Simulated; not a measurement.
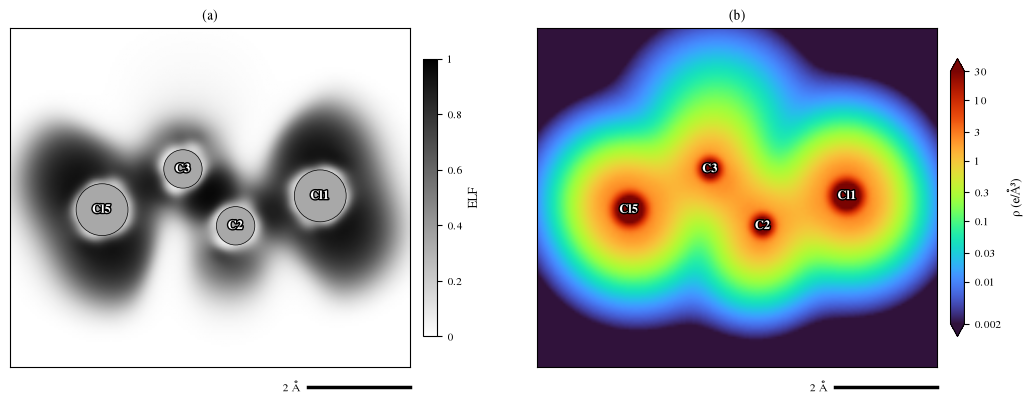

C2H2Cl4. (a) electron localisation function; (b) total electron density on the plane of atoms Cl1, C2 and C3. Grey discs cover the atomic cores in the ELF map.

Geometry: PBE0-D4/def2-TZVP.

Computed with an electronic-structure code, RKS PBE0-D4/def2-TZVPP.

```yaml
atoms:
  - { symbol: Cl, position_ang: [-0.8841, -1.5329, 1.2563] }
  - { symbol: C, position_ang: [0.3313, -0.6670, 0.3190] }
  - { symbol: C, position_ang: [-0.1979, 0.6069, -0.3231] }
  - { symbol: Cl, position_ang: [-1.5041, 0.2532, -1.4546] }
  - { symbol: Cl, position_ang: [1.1701, 1.3164, -1.2095] }
  - { symbol: Cl, position_ang: [-0.7557, 1.7503, 0.8987] }
  - { symbol: H, position_ang: [1.1514, -0.4010, 0.9836] }
  - { symbol: H, position_ang: [0.6891, -1.3259, -0.4703] }
```

### What does the map show?

- Atoms in the plane: Cl and C.
- C–C (1.52 Å): the density is about 1.7 e/Å³ at the midpoint; the ELF peaks at about 0.95 between the atoms (a shared electron pair).
- C–Cl (1.76 Å): ρ is about 1.4 e/Å³ halfway; the ELF peaks at about 0.90 between the atoms: a covalent bond.
- The ELF also peaks beside Cl5 and Cl1, away from the bonds: lone-pair regions.

The PBE0-D4/def2-TZVPP single point behind this (8 atoms in its input) took 5 s of wall time on 4 threads of Arm Neoverse V1. The command was `dft run in.yaml --threads 4 --pin off --events-out ev --progress --plain --max-ram 10444MiB`. The host was shared, so the time is rough. The program was a development build.
